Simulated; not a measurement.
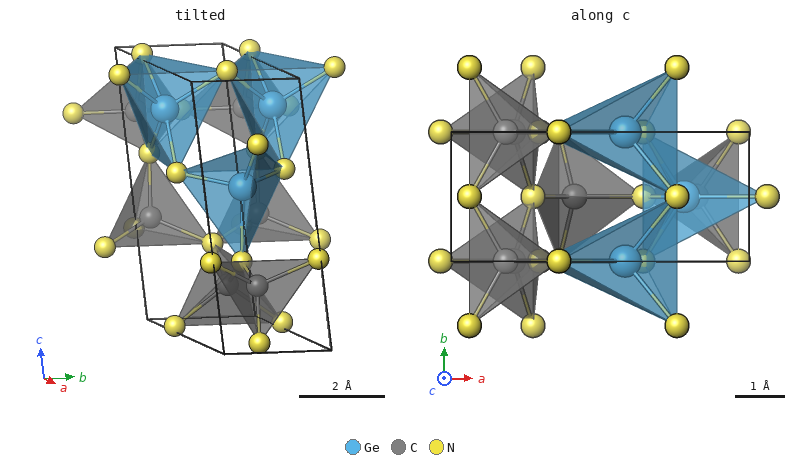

A polyhedral rendering, viewed slightly off an axis and along the c axis. Lines trace the edges of the conventional unit cell. A few atoms beyond the faces are included.

GeC₂N₄, space group Pm (No. 6), a = 6.758 Å, b = 2.656 Å, c = 6.799 Å, α = 90.00°, β = 114.92°, γ = 90.00°. The model was built from a structure type filled with these elements by a generator (whether the compound takes this form wasn't checked). Earlier steps of the study, as a rule a relaxation of our own, may have changed the cell and positions, so they can lie some per cent off the listed ones. It was run through an electronic-structure code as a DFT input.

This one geometry was computed with an electronic-structure code (DFT, plane waves, PAW) at five levels of theory: PBE with spin-orbit coupling, PBE0, HSE06, PBE and r2SCAN. It was relaxed beforehand with r2SCAN.

Which level gives the highest pressure at this volume, and what does that say about its equilibrium volume?

Answer. Highest: PBE with spin-orbit coupling (6.3 GPa) and PBE (6.3 GPa), which points to the largest equilibrium volume. Lowest, with the smallest volume: PBE0 (-4.6 GPa) and HSE06 (-4.5 GPa). Levels within 0.5 GPa of each other can't be told apart.

How does the band gap change with the level of theory?

Answer. PBE: a gap of 1.92 eV, direct; PBE with spin-orbit coupling: a gap of 1.92 eV, direct; r2SCAN: a gap of 2.25 eV, direct; HSE06: a gap of 3.35 eV, direct; PBE0: a gap of 4.12 eV, direct.

Collect the results in a table.

Answer.
| level | cutoff (eV) | k-mesh of the run's cell | gap (eV) | pressure (GPa) |
| --- | --- | --- | --- | --- |
| PBE with spin-orbit coupling | 420 | 4×10×4 | 1.92 | 6.3 |
| PBE0 | 420 | 2×6×4 | 4.12 | -4.6 |
| HSE06 | 420 | 2×6×4 | 3.35 | -4.5 |
| PBE | 420 | 4×10×4 | 1.92 | 6.3 |
| r2SCAN | 500 | 4×10×4 | 2.25 | 0.0 |

Gaps are taken on the k-mesh, the band path or extra points of each run.

Run times: 5 timed runs behind this (inputs of 14 atoms) took 2.4 to 43 s of wall time each (median 7.5 s), on one NVIDIA H100 GPU, with 2 threads of AMD EPYC 7R13 (Zen 3). For example: PBE band structure, 2.4 s; r2SCAN single point, 3.1 s; HSE06 single point, 42 s; PBE0 single point, 43 s. This isn't a like-for-like benchmark. The hosts were shared, so the times are rough. The program was a development build.
